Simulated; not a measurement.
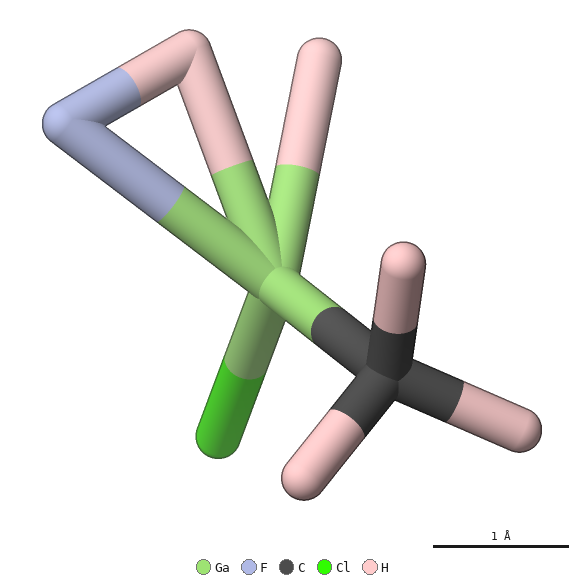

The picture shows the input geometry.

Input:

```yaml
crystal:
  periodic: [false, false, false]
  atoms:
    - {symbol: Ga, position_ang: [-0.464479, 0.242387, -0.332964]}
    - {symbol: F, position_ang: [0.209195, 2.082614, 0.064744]}
    - {symbol: C, position_ang: [0.341015, -1.123870, 0.785631]}
    - {symbol: Cl, position_ang: [-2.531957, 0.398445, -0.854316]}
    - {symbol: H, position_ang: [0.504579, 1.664609, -0.996188]}
    - {symbol: H, position_ang: [0.475316, 0.890773, -1.682553]}
    - {symbol: H, position_ang: [1.417805, -0.969460, 0.856587]}
    - {symbol: H, position_ang: [-0.094565, -1.071288, 1.784902]}
    - {symbol: H, position_ang: [0.142991, -2.114212, 0.374058]}
basis:
  gaussian: {orbitals: def2-SVP}
hamiltonian: {xc: hf}
md: {n_steps: 30, timestep: 1.0, temperature: 700, ensemble: nve, seed: 240, initial_velocities: maxwell_boltzmann}
```

It was started with:

```sh
dft run in.yaml --threads 4 --pin off --events-out ev --progress --plain --max-ram 9574MiB
```

Output (its end):

```
mean field -68640.52310661 eV, -2522.4926979505 hartree, gradient 8.4e-6 eV, S^2 0.000000; 0 other end points of the search recorded, 0 dependent functions left out
the calculation of the forces begins
reference -68640.52310661 eV, -2522.4926979505 hartree; 34, 34 occupied and 69, 69 virtual orbitals, 1081 factors
md step    29: t =    29.00 fs  T =   847.8 K  F+E_penalty+E_count = -68640.52310661 eV  E_kin = 0.767133 eV  conserved = -68639.75597388 eV  (26 SCF iters)
these checks for a lower state are left out or cut short: starts, cluster_reference, orbital_swaps, neighbouring_geometries, increment
1081 factors; integrals over basis functions are off by at most 5.8e-4 eV
mean field -68640.71889049 eV, -2522.4998928753 hartree, gradient 9.2e-6 eV, S^2 0.000000; 0 other end points of the search recorded, 0 dependent functions left out
the calculation of the forces begins
reference -68640.71889049 eV, -2522.4998928753 hartree; 34, 34 occupied and 69, 69 virtual orbitals, 1081 factors
1081 factors; integrals over basis functions are off by at most 5.8e-4 eV
mean field -68640.71889049 eV, -2522.4998928753 hartree, gradient 9.2e-6 eV, S^2 0.000000; 1 other end points of the search recorded, 0 dependent functions left out
the calculation of the forces begins
reference -68640.71889049 eV, -2522.4998928753 hartree; 34, 34 occupied and 69, 69 virtual orbitals, 1081 factors
md step    30: t =    30.00 fs  T =  1012.6 K  F+E_penalty+E_count = -68640.71889049 eV  E_kin = 0.916182 eV  conserved = -68639.80270861 eV  (29 SCF iters)
Total energy: -68640.71889049 eV, -2522.4998928753 hartree
Atom 0 at    -0.380887     0.151388    -0.409493 Å, force    -0.771948    -0.714841     0.804595 eV/Å
Atom 1 at     0.042755     2.319971     0.080901 Å, force    -0.952562    -2.006712     0.957475 eV/Å
Atom 2 at     0.264747    -1.181579     0.979300 Å, force    -0.198617     0.234854    -1.108674 eV/Å
Atom 3 at    -2.560076     0.469178    -0.803052 Å, force     0.397805     0.067481     0.455261 eV/Å
Atom 4 at     0.414824     3.066960    -0.185074 Å, force     1.030906     2.052525    -0.869509 eV/Å
Atom 5 at     0.232623    -0.002902    -1.800739 Å, force     0.689919     0.279508    -0.518592 eV/Å
Atom 6 at     1.328862    -1.389539     0.777291 Å, force    -0.424926     0.022236     0.004324 eV/Å
Atom 7 at     0.067815    -1.360501     2.042686 Å, force    -0.294417     0.615547    -0.351068 eV/Å
Atom 8 at    -0.345325    -1.892777     0.381031 Å, force     0.523840    -0.550597     0.626187 eV/Å
Dipole moment:     0.844306     0.659013     0.202836 e Å
```

The run converged.

Cost: the run behind this (9 atoms in its input) took 21 s of wall time on 4 threads of Arm Neoverse V2. The host was shared, so the time is rough. The program was a development build.
